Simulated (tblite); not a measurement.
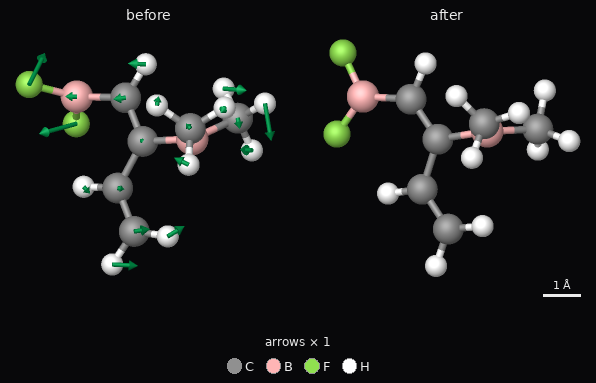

The structure of C6H10B2F2 before (left) and after (right) a relaxation, at one scale. The green arrows give the displacements, at their true length.

A ball-and-stick model, seen at a tilt.

Theory: tblite 0.8.0, GFN2-xTB geometry optimisation, gas phase. 

Summarise the run.

Answer. Over 164 geometry steps the energy falls by 127.1 kJ/mol. The atom that moves furthest after the best rigid fit is an F atom (1.32 Å). By element the largest moves are F 1.32 Å, H 1.03 Å, C 0.45 Å, B 0.32 Å. Near-neighbour distances that change, for instance: B–F 1.450 → 1.327 Å, C–H 1.107 → 1.077 Å, C–H 1.116 → 1.088 Å, B–C 1.601 → 1.574 Å. Bond angles that change, for instance: C–C–B 118.7° → 130.1°, C–B–F 116.8° → 127.3°, B–C–H 105.3° → 113.7°. Among other motions, groups turn about B–C by about 70°. Cost: 2.3 s on 1 thread of Arm Neoverse N1, with other jobs on the host.
